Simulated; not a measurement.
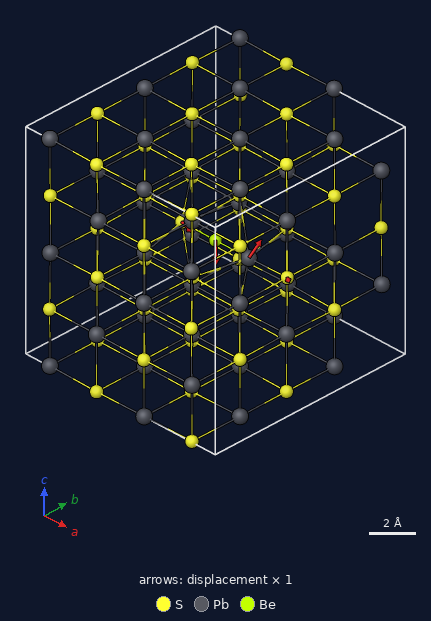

This is a relaxation of a defect cell of composition S₃₂Pb₃₂Be. The starting structure is drawn; red arrows show the displacements, at their true length.

The picture is a ball-and-stick view of the cell of the calculation (origin shifted), seen from a free direction.

The atoms of the start lie slightly off their symmetric places, so part of the fall in energy undoes that.

The calculation used DFT, PBEsol, PAW, plane waves. Settings: plane-wave cutoff 420 eV; k-point mesh 1 × 1 × 1; mesh shifted by (0.25, 0.25, 0.25); no spin polarisation; atoms relaxed in a fixed cell; force threshold 0.03 eV/Å; at most 80 steps.

**Describe the change and its energy.**

Over 13 geometry steps the energy falls by 4.293 eV per cell of the calculation. The largest force component goes from 5.6 to 0.013 eV/Å. The atom that moves furthest is the Be atom (1.22 Å along [1 −1 −1]). By element the largest moves are Be 1.22 Å, Pb 1.05 Å, S 0.90 Å. The lattice vectors keep their values. Among the contacts that change: Be–S 3.279 → 2.115 Å, Be–S 3.239 → 2.114 Å, Pb–S 2.328 → 3.141 Å, Pb–S 2.971 → 3.579 Å. New bonds form, among them: Be–S (3.24 → 2.11 Å), Be–S (3.28 → 2.12 Å). Bond angles that change, for instance: Pb–S–Be 79.0° → 111.7°, S–Pb–S 88.2° → 117.1°, Pb–S–Pb 178.4° → 151.9°. The run took 34 s on 1 × NVIDIA H100 80GB HBM3 with 4 threads of AMD EPYC 7R13 Processor, peak memory 1.6 GiB.
